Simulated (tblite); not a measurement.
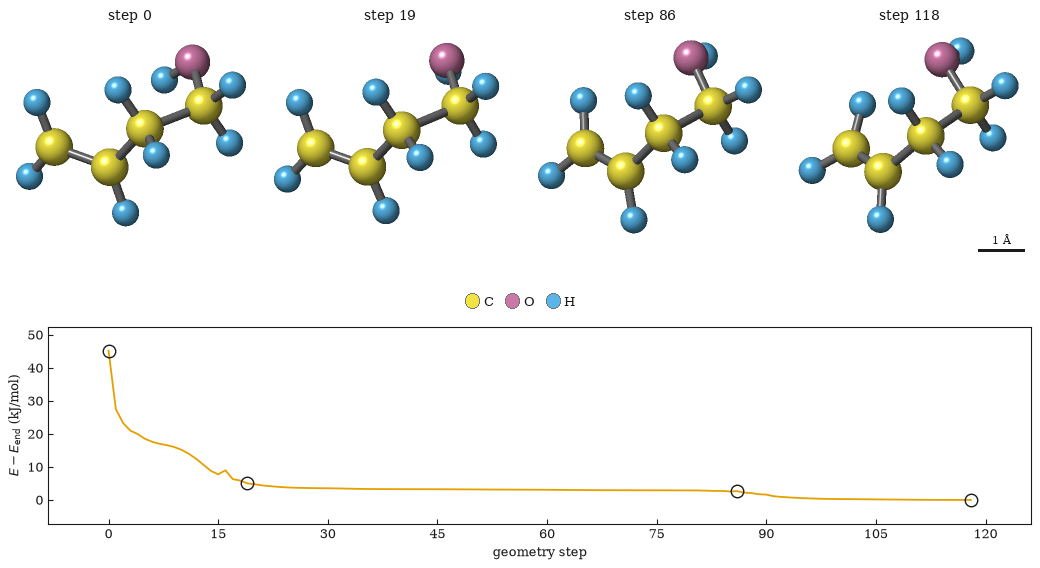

Frames of a relaxation of C$_{4}$H$_{8}$O (charge +1, multiplicity 2), marked on the history of the run. A ball-and-stick model, seen from a free direction.

Theory: GFN2-xTB geometry optimisation, gas phase in tblite. 

Q: What happens along the run?

A: The energy falls by 45.2 kJ/mol in 118 geometry steps. An H atom moves most after the best rigid fit: 1.28 Å. Largest moves by element: H 1.28 Å, O 0.69 Å, C 0.40 Å. Among the contacts that change: C–C 1.434 → 1.325 Å, C–O 1.407 → 1.376 Å, C–H 1.100 → 1.087 Å, C–C 1.489 → 1.497 Å. Bond angles that change, for instance: C–O–H 107.1° → 113.2°, C–C–H 109.5° → 103.6°, C–C–C 111.7° → 106.6°. Among other motions, groups turn about C–O by about 95°, C–C by about 50°. From step 0 to 19: an H atom moves most (0.61 Å), energy −40.2 kJ/mol. From step 19 to 86: an H atom moves most (0.71 Å), energy −2.34 kJ/mol. From step 86 to 118: an H atom moves most (0.49 Å), energy −2.66 kJ/mol.

```csv
step,"E − E(0), kJ/mol"
0,0.00
1,-17.69
2,-21.95
3,-24.24
4,-25.26
5,-26.71
6,-27.62
7,-28.21
8,-28.62
9,-29.19
10,-30.04
16,-36.22
21,-40.79
27,-41.58
33,-41.79
38,-41.92
44,-41.96
50,-42.02
55,-42.07
61,-42.14
67,-42.24
73,-42.28
78,-42.31
84,-42.48
90,-43.58
95,-44.66
101,-44.95
107,-45.08
112,-45.17
118,-45.20
```

The GFN2-xTB geometry optimisation behind this (13 atoms in its input) took 0.36 s (wall time) on one thread of Arm Neoverse V2, with a peak memory of 0.18 GiB. The host was shared, so the time is rough.
